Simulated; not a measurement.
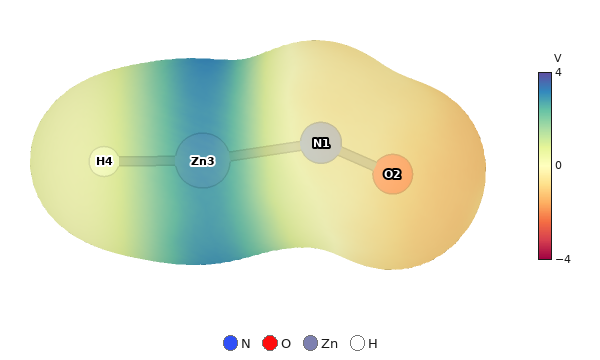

Figure 1: HNOZn (SMILES O=[N][ZnH]) (triplet). The electrostatic potential painted on the density surface at 0.004 e/bohr³, seen at a tilt; red is negative and blue positive.

Geometry: r2SCAN-D4/def2-TZVP.

These are results of isolated molecule in a Gaussian basis; Kohn-Sham density functional theory, functional PBE0, not measurements.

```json
{"atom": "N", "x (Å)": "-2.4019", "y (Å)": "-0.9430", "z (Å)": "-1.0313"}
{"atom": "O", "x (Å)": "-3.5175", "y (Å)": "-1.2576", "z (Å)": "-1.3751"}
{"atom": "Zn", "x (Å)": "-0.8150", "y (Å)": "-0.2060", "z (Å)": "-1.5773"}
{"atom": "H", "x (Å)": "0.5580", "y (Å)": "0.3649", "z (Å)": "-1.8110"}
```

### Describe the electrostatic potential map.

The most negative region (about −1.1 V) lies over O2, the most positive (about +3.1 V) over Zn3. O2 is a likely acceptor of a hydrogen bond.

The run behind this (4 atoms in its input) took 4.2 s of wall time on 2 threads of Arm Neoverse V1. The command was `dft run input.yaml --threads 2 --pin off --max-ram 4350MiB --events-out events.jsonl --progress --plain --runs-dir runs`. The host was shared, and the program was a development build.
